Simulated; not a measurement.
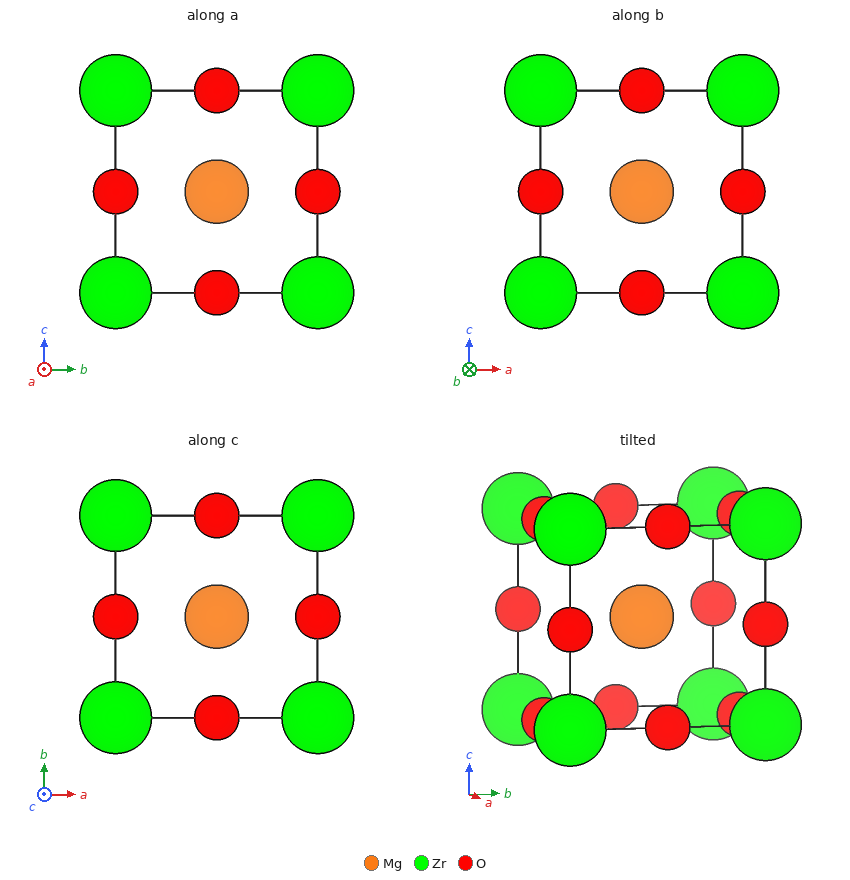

We look at a spheres-only model of the crystal along the a axis, along the b axis, along the c axis and slightly off an axis. The wireframe shows the conventional unit cell.

Lattice parameters: a = 4.1058 Å, b = 4.1058 Å, c = 4.1058 Å, α = 90.000°, β = 90.000°, γ = 90.000°.

Record the structure as a CIF in P1 with every atom of the cell.

```cif
data_structure
_symmetry_space_group_name_H-M 'P 1'
_symmetry_Int_Tables_number 1
_cell_length_a 4.1058
_cell_length_b 4.1058
_cell_length_c 4.1058
_cell_angle_alpha 90.000
_cell_angle_beta 90.000
_cell_angle_gamma 90.000
_cell_volume 69.21
loop_
_atom_site_label
_atom_site_type_symbol
_atom_site_fract_x
_atom_site_fract_y
_atom_site_fract_z
_atom_site_occupancy
Mg1 Mg 0.5000 0.5000 0.5000 1
Zr1 Zr 0.0000 0.0000 0.0000 1
O1 O 0.5000 0.0000 0.0000 1
O2 O 0.0000 0.5000 0.0000 1
O3 O 0.0000 0.0000 0.5000 1
```

It goes back to a structure type filled with these elements by a generator (whether the compound takes this form wasn't checked). The picture shows the end point of a geometry optimisation with the program, DFT PBE, scalar-relativistic, plane waves, PAW.

The PBE cell relaxation behind this (5 atoms in its input) needed 16 s of wall time on one thread (processor not recorded). The program was a development build.
